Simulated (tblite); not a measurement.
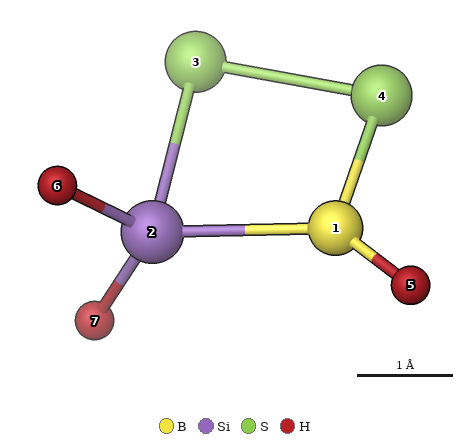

Figure 1. The input geometry (ball-and-stick view, seen at a tilt; atoms are numbered from 1 in the order of the input).

## Geometry relaxation of BSiH3S2

System: BSiH3S2.
Method: GFN2-xTB, R-SCC (tblite 0.8.0).

The geometry comes from this level: GFN2-xTB.

Input file (run.py):
```python
# GFN2-xTB geometry optimisation
import json
import numpy as np
from tblite.interface import Calculator
from tblite.interface import symbols_to_numbers
from scipy.optimize import minimize

symbols = list(map(str, np.loadtxt("input.xyz", skiprows=2, usecols=0, dtype=str, ndmin=1)))
numbers = np.array(symbols_to_numbers(symbols))
positions = np.loadtxt("input.xyz", skiprows=2, usecols=(1, 2, 3), ndmin=2) / 0.529177210903

tb = Calculator("GFN2-xTB", numbers, positions, charge=0, uhf=0)
tb.set("verbosity", 0)
tb.set("accuracy", 0.01)
last, frames, energies, grads = [None], [], [], []

def fun(x):
    tb.update(x.reshape(-1, 3))
    last[0] = tb.singlepoint(last[0])
    return float(last[0].get('energy')), last[0].get('gradient').ravel()

def show(x):
    e, g = fun(x)
    frames.append(x.reshape(-1, 3).tolist())
    energies.append(e)
    grads.append(g.reshape(-1, 3).tolist())
    print(f"{len(energies) - 1:4d} {e:16.9f} {np.abs(g).max():12.3e} {np.linalg.norm(g):12.3e}")

print("step      energy/Eh       max grad     grad norm")
show(positions.ravel())
opt = minimize(fun, positions.ravel(), jac=True, method="BFGS", callback=show, options={"gtol": 3e-05, "maxiter": 500})
print("converged:", opt.success, "-", opt.message)
fun(opt.x)
result = last[0]
final = opt.x.reshape(-1, 3)
print("final geometry (angstrom)")
for s, p in zip(symbols, final * 0.529177210903):
    print(f"{s:<2} {p[0]:12.6f} {p[1]:12.6f} {p[2]:12.6f}")
print(f"Energy: {result.get('energy'):.8f} Eh")
eps = np.atleast_2d(result.get("orbital-energies")) * 27.211386
occ = np.atleast_2d(result.get("orbital-occupations"))
filled = occ.sum(axis=0) if eps.shape[0] == 1 else occ[0]
homo = np.nonzero(filled > 0.5)[0].max()
print("  MO   occupation   energy/eV")
for i in range(max(0, homo - 4), min(eps.shape[1], homo + 5)):
    print(f"{i + 1:4d} {filled[i]:10.4f} {eps[0, i]:12.4f}")
mu = result.get("dipole") * 2.541746
print(f"dipole: {np.linalg.norm(mu):.4f} D, components " + " ".join(f"{c:.4f}" for c in mu))
q = result.get("charges")
print("Charges:", " ".join(f"{s}{i + 1}={c:+.4f}" for i, (s, c) in enumerate(zip(symbols, q))))
out = {k: np.asarray(result.get(k)).tolist() for k in ("energy", "gradient", "charges", "dipole", "orbital-energies", "orbital-occupations")}
out.update(symbols=symbols, positions=(positions * 0.529177210903).tolist(), final=final.tolist(), frames=frames, step_energies=energies, grads=grads, success=bool(opt.success))
json.dump(out, open("results.json", "w"))
```

File input.xyz:
```
7

B     -0.899630     0.291010    -0.740710
Si     0.674240     0.436070     0.418800
S      0.378650    -1.762390     0.665650
S     -1.233950    -1.431530    -0.629930
H     -1.570220     0.981270    -1.398840
H      0.615040     0.944450     1.787730
H      2.035870     0.541120    -0.102700
```

Launch command:
```bash
python run.py
```

Output:
```
step      energy/Eh       max grad     grad norm
   0    -11.016830437    1.316e-04    2.302e-04
   1    -11.016830481    9.093e-05    1.604e-04
   2    -11.016830535    7.640e-05    1.221e-04
   3    -11.016830554    8.094e-05    1.312e-04
   4    -11.016830588    6.965e-05    1.326e-04
   5    -11.016830637    6.554e-05    1.243e-04
   6    -11.016830669    4.909e-05    1.078e-04
   7    -11.016830684    4.113e-05    9.319e-05
   8    -11.016830703    4.570e-05    9.891e-05
   9    -11.016830724    6.569e-05    1.254e-04
  10    -11.016830758    7.929e-05    1.566e-04
  11    -11.016830810    8.960e-05    1.743e-04
  12    -11.016830861    7.640e-05    1.434e-04
  13    -11.016830885    4.360e-05    8.760e-05
  14    -11.016830896    2.396e-05    6.023e-05
converged: True - Optimization terminated successfully.
final geometry (angstrom)
B     -0.898899     0.290526    -0.741457
Si     0.675159     0.435245     0.417765
S      0.379203    -1.763083     0.664714
S     -1.235078    -1.431390    -0.628742
H     -1.570474     0.981898    -1.396986
H      0.612619     0.945424     1.786180
H      2.037469     0.541379    -0.101475
Energy: -11.01683090 Eh
  MO   occupation   energy/eV
   7     2.0000     -12.5688
   8     2.0000     -11.7254
   9     2.0000     -11.1119
  10     2.0000     -10.8356
  11     2.0000      -9.8796
  12     0.0000      -7.9184
  13     0.0000      -7.2299
  14     0.0000      -6.3516
  15     0.0000      -4.9522
dipole: 3.7075 D, components 0.2126 3.6492 -0.6194
Charges: B1=+0.1806 Si2=+0.4631 S3=-0.3394 S4=-0.0904 H5=-0.0799 H6=-0.0670 H7=-0.0670
```

Trajectory as extended XYZ (Å, eV, eV/Å), 15 frames, from step=0 to step=14:
```
7
Properties=species:S:1:pos:R:3:forces:R:3 step=0 energy=-299.78323
B    -0.8996    0.2910   -0.7407   -0.0019   0.0001  -0.0068
Si    0.6742    0.4361    0.4188    0.0006  -0.0034  -0.0033
S     0.3786   -1.7624    0.6656    0.0012  -0.0018  -0.0001
S    -1.2340   -1.4315   -0.6299    0.0000   0.0036   0.0017
H    -1.5702    0.9813   -1.3988    0.0019  -0.0017   0.0050
H     0.6150    0.9445    1.7877   -0.0014   0.0026   0.0025
H     2.0359    0.5411   -0.1027   -0.0003   0.0006   0.0009
7
Properties=species:S:1:pos:R:3:forces:R:3 step=1 energy=-299.78323
B    -0.8996    0.2910   -0.7408    0.0003  -0.0006  -0.0047
Si    0.6743    0.4360    0.4188    0.0000  -0.0026  -0.0021
S     0.3787   -1.7624    0.6656    0.0011  -0.0016  -0.0002
S    -1.2340   -1.4315   -0.6299   -0.0004   0.0026   0.0016
H    -1.5702    0.9812   -1.3988    0.0005  -0.0003   0.0035
H     0.6150    0.9445    1.7878   -0.0014   0.0021   0.0011
H     2.0359    0.5411   -0.1027    0.0000   0.0006   0.0008
7
Properties=species:S:1:pos:R:3:forces:R:3 step=2 energy=-299.78323
B    -0.8996    0.2910   -0.7409    0.0039  -0.0012  -0.0008
Si    0.6743    0.4359    0.4187   -0.0006  -0.0007   0.0005
S     0.3787   -1.7625    0.6656    0.0006  -0.0013  -0.0006
S    -1.2340   -1.4314   -0.6299   -0.0012  -0.0001   0.0013
H    -1.5702    0.9812   -1.3987   -0.0019   0.0020   0.0008
H     0.6150    0.9446    1.7878   -0.0014   0.0008  -0.0018
H     2.0359    0.5411   -0.1027    0.0005   0.0004   0.0006
7
Properties=species:S:1:pos:R:3:forces:R:3 step=3 energy=-299.78323
B    -0.8996    0.2910   -0.7410    0.0042  -0.0009  -0.0001
Si    0.6742    0.4359    0.4187   -0.0002  -0.0001   0.0013
S     0.3787   -1.7625    0.6656    0.0005  -0.0011  -0.0007
S    -1.2340   -1.4314   -0.6298   -0.0014  -0.0010   0.0012
H    -1.5702    0.9812   -1.3986   -0.0021   0.0022   0.0003
H     0.6149    0.9446    1.7878   -0.0015   0.0005  -0.0026
H     2.0359    0.5412   -0.1027    0.0006   0.0004   0.0006
7
Properties=species:S:1:pos:R:3:forces:R:3 step=4 energy=-299.78323
B    -0.8995    0.2909   -0.7411    0.0036  -0.0002   0.0005
Si    0.6742    0.4358    0.4187    0.0005   0.0005   0.0018
S     0.3788   -1.7626    0.6656    0.0002  -0.0008  -0.0008
S    -1.2340   -1.4313   -0.6298   -0.0015  -0.0019   0.0010
H    -1.5702    0.9813   -1.3985   -0.0019   0.0020   0.0001
H     0.6149    0.9446    1.7878   -0.0015   0.0001  -0.0032
H     2.0359    0.5412   -0.1026    0.0006   0.0003   0.0007
7
Properties=species:S:1:pos:R:3:forces:R:3 step=5 energy=-299.78323
B    -0.8993    0.2909   -0.7413    0.0017   0.0007   0.0011
Si    0.6742    0.4357    0.4186    0.0018   0.0011   0.0017
S     0.3788   -1.7627    0.6656   -0.0002  -0.0001  -0.0010
S    -1.2341   -1.4313   -0.6296   -0.0013  -0.0028   0.0007
H    -1.5703    0.9814   -1.3983   -0.0010   0.0013   0.0001
H     0.6147    0.9447    1.7877   -0.0017  -0.0003  -0.0034
H     2.0359    0.5412   -0.1025    0.0008   0.0001   0.0009
7
Properties=species:S:1:pos:R:3:forces:R:3 step=6 energy=-299.78323
B    -0.8991    0.2908   -0.7415   -0.0007   0.0010   0.0014
Si    0.6743    0.4356    0.4186    0.0025   0.0010   0.0006
S     0.3789   -1.7628    0.6655   -0.0005   0.0005  -0.0010
S    -1.2342   -1.4313   -0.6295   -0.0009  -0.0024   0.0003
H    -1.5704    0.9815   -1.3982    0.0002   0.0003   0.0004
H     0.6146    0.9449    1.7875   -0.0018  -0.0003  -0.0025
H     2.0360    0.5413   -0.1025    0.0011  -0.0001   0.0010
7
Properties=species:S:1:pos:R:3:forces:R:3 step=7 energy=-299.78323
B    -0.8990    0.2908   -0.7416   -0.0017   0.0005   0.0014
Si    0.6743    0.4356    0.4186    0.0021   0.0005  -0.0006
S     0.3789   -1.7628    0.6655   -0.0004   0.0007  -0.0009
S    -1.2343   -1.4313   -0.6294   -0.0005  -0.0013   0.0001
H    -1.5704    0.9815   -1.3981    0.0008  -0.0002   0.0006
H     0.6145    0.9449    1.7875   -0.0018  -0.0001  -0.0015
H     2.0360    0.5413   -0.1024    0.0015  -0.0001   0.0009
7
Properties=species:S:1:pos:R:3:forces:R:3 step=8 energy=-299.78323
B    -0.8990    0.2908   -0.7416   -0.0024  -0.0006   0.0014
Si    0.6744    0.4356    0.4186    0.0010  -0.0004  -0.0023
S     0.3789   -1.7629    0.6654   -0.0001   0.0007  -0.0006
S    -1.2343   -1.4313   -0.6294   -0.0001   0.0006  -0.0001
H    -1.5704    0.9816   -1.3980    0.0011  -0.0006   0.0008
H     0.6144    0.9449    1.7873   -0.0017   0.0004   0.0000
H     2.0360    0.5413   -0.1024    0.0021  -0.0001   0.0008
7
Properties=species:S:1:pos:R:3:forces:R:3 step=9 energy=-299.78324
B    -0.8989    0.2908   -0.7416   -0.0024  -0.0015   0.0014
Si    0.6745    0.4356    0.4186   -0.0004  -0.0010  -0.0034
S     0.3789   -1.7629    0.6653    0.0003   0.0006  -0.0003
S    -1.2344   -1.4314   -0.6293    0.0001   0.0022  -0.0002
H    -1.5705    0.9816   -1.3980    0.0011  -0.0008   0.0008
H     0.6142    0.9450    1.7872   -0.0015   0.0006   0.0010
H     2.0361    0.5413   -0.1023    0.0026  -0.0001   0.0006
7
Properties=species:S:1:pos:R:3:forces:R:3 step=10 energy=-299.78324
B    -0.8989    0.2908   -0.7416   -0.0019  -0.0023   0.0014
Si    0.6746    0.4355    0.4185   -0.0020  -0.0015  -0.0041
S     0.3789   -1.7629    0.6652    0.0009   0.0002   0.0001
S    -1.2345   -1.4314   -0.6292    0.0002   0.0037  -0.0003
H    -1.5704    0.9817   -1.3978    0.0009  -0.0008   0.0006
H     0.6140    0.9450    1.7870   -0.0012   0.0008   0.0018
H     2.0363    0.5413   -0.1022    0.0031  -0.0001   0.0004
7
Properties=species:S:1:pos:R:3:forces:R:3 step=11 energy=-299.78324
B    -0.8989    0.2907   -0.7415   -0.0010  -0.0024   0.0011
Si    0.6749    0.4355    0.4183   -0.0035  -0.0015  -0.0040
S     0.3790   -1.7629    0.6650    0.0017  -0.0004   0.0007
S    -1.2347   -1.4315   -0.6291    0.0001   0.0046  -0.0003
H    -1.5704    0.9818   -1.3975    0.0002  -0.0007   0.0002
H     0.6135    0.9452    1.7867   -0.0007   0.0006   0.0021
H     2.0367    0.5413   -0.1019    0.0032  -0.0002   0.0002
7
Properties=species:S:1:pos:R:3:forces:R:3 step=12 energy=-299.78324
B    -0.8989    0.2906   -0.7415    0.0000  -0.0013   0.0006
Si    0.6751    0.4353    0.4180   -0.0038  -0.0007  -0.0025
S     0.3791   -1.7630    0.6648    0.0022  -0.0010   0.0010
S    -1.2349   -1.4315   -0.6289   -0.0001   0.0039  -0.0001
H    -1.5704    0.9819   -1.3972   -0.0007  -0.0004  -0.0006
H     0.6130    0.9453    1.7864   -0.0001   0.0000   0.0012
H     2.0372    0.5414   -0.1017    0.0025  -0.0004   0.0003
7
Properties=species:S:1:pos:R:3:forces:R:3 step=13 energy=-299.78324
B    -0.8989    0.2905   -0.7414    0.0002   0.0002   0.0001
Si    0.6752    0.4353    0.4178   -0.0022   0.0002  -0.0009
S     0.3791   -1.7631    0.6647    0.0019  -0.0010   0.0008
S    -1.2350   -1.4314   -0.6288   -0.0002   0.0021   0.0003
H    -1.5705    0.9819   -1.3970   -0.0010  -0.0003  -0.0009
H     0.6127    0.9454    1.7862    0.0002  -0.0006   0.0001
H     2.0374    0.5414   -0.1015    0.0012  -0.0006   0.0006
7
Properties=species:S:1:pos:R:3:forces:R:3 step=14 energy=-299.78324
B    -0.8989    0.2905   -0.7415    0.0000   0.0012  -0.0002
Si    0.6752    0.4353    0.4178   -0.0004   0.0007   0.0001
S     0.3792   -1.7631    0.6647    0.0012  -0.0006   0.0002
S    -1.2351   -1.4314   -0.6287   -0.0001   0.0005   0.0006
H    -1.5705    0.9819   -1.3970   -0.0011  -0.0003  -0.0010
H     0.6126    0.9454    1.7862    0.0002  -0.0009  -0.0007
H     2.0375    0.5414   -0.1015    0.0002  -0.0006   0.0009
```

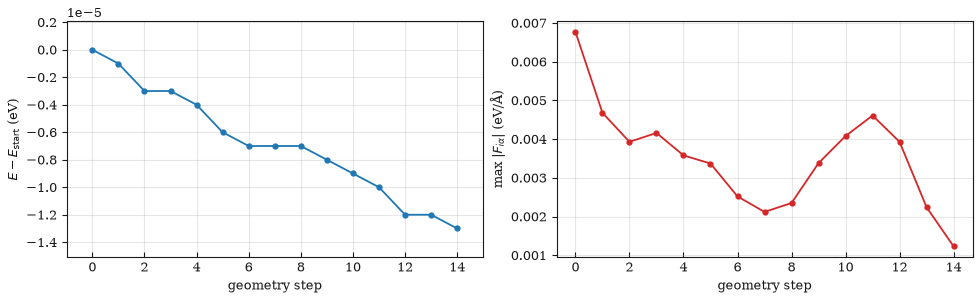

Figure 2. Progress of the relaxation, step by step (steps are counted from 0). No atom moves by more than 0.005 Å after the best rigid fit. After 14 geometry steps the energy has fallen by next to nothing (0.0 eV). The largest force component goes from 0.0068 to 0.0012 eV/Å.

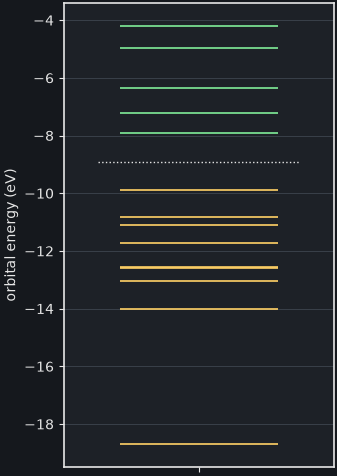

Figure 3. Orbital energies near the frontier; the dotted line parts filled from empty levels, and levels within 0.02 eV of each other stand side by side. Highest filled −9.88 eV, lowest empty −7.92 eV, 1.96 eV apart.

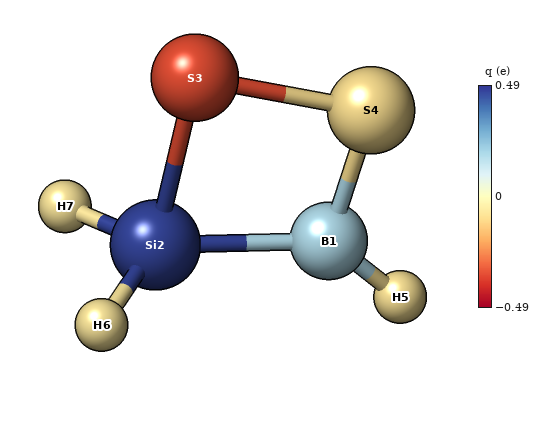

Figure 4. Mulliken charges, as the colour of each atom (ball-and-stick view, seen at a tilt; atoms are numbered from 1 in the order of the input). By element: B +0.18, Si +0.46, S −0.34 to −0.09 and H −0.08 to −0.07 e.

Results in brief:

| quantity | value |
| --- | --- |
| outcome | converged |
| total energy | −11.016831 hartree |
| basis functions | 34 |
| largest force | 0.001 eV/Å |
| HOMO | −9.88 eV |
| LUMO | −7.92 eV |
| dipole moment | 3.71 D |
| hardware | 1 thread of Intel Xeon @ 2.70GHz, 189 GiB of memory available, shared host |
| wall time | 0.73 s |
| peak memory | 0.081 GiB |
